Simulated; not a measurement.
# C on the Si site in Si: how the atoms around it move

C on the Si site in Si, a crystal with space group Fd3̄m: neutral, in a supercell of 64 atoms. The atoms were relaxed with LDA.

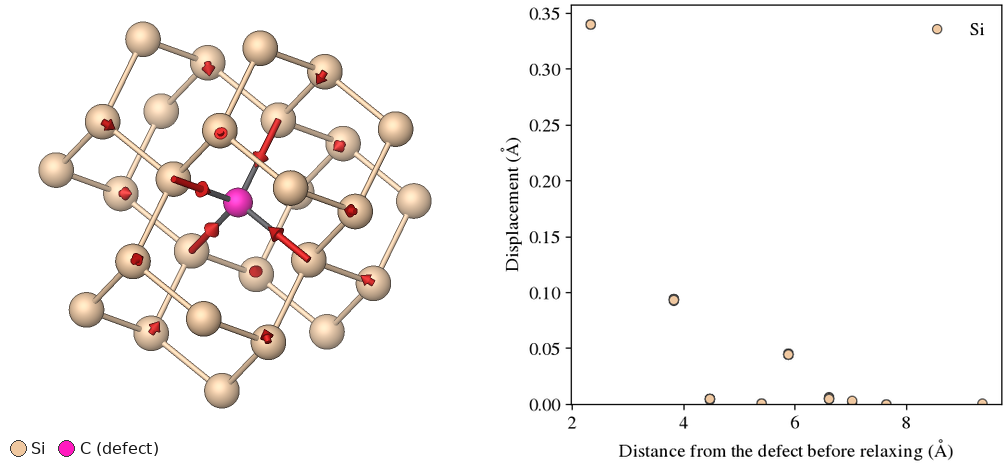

Left: the surroundings of the defect before relaxing, with arrows 4 times as long as the displacements. Right: how far each other atom moves.

The nearest neighbours of the C atom are four Si. Their distance from it shrinks from 2.34 to 2.00 Å on average. The largest displacement of another atom is 0.34 Å; beyond 5.4 Å, half the shortest distance between a defect and its periodic image, no atom moves by more than 0.05 Å.

Cost of the run (relaxation of atoms, LDA, Si63C, 64 atoms, k-mesh 1×1×1, cutoff 420 eV): 31 s of wall time on 4 threads of Arm Neoverse V1, shared host.
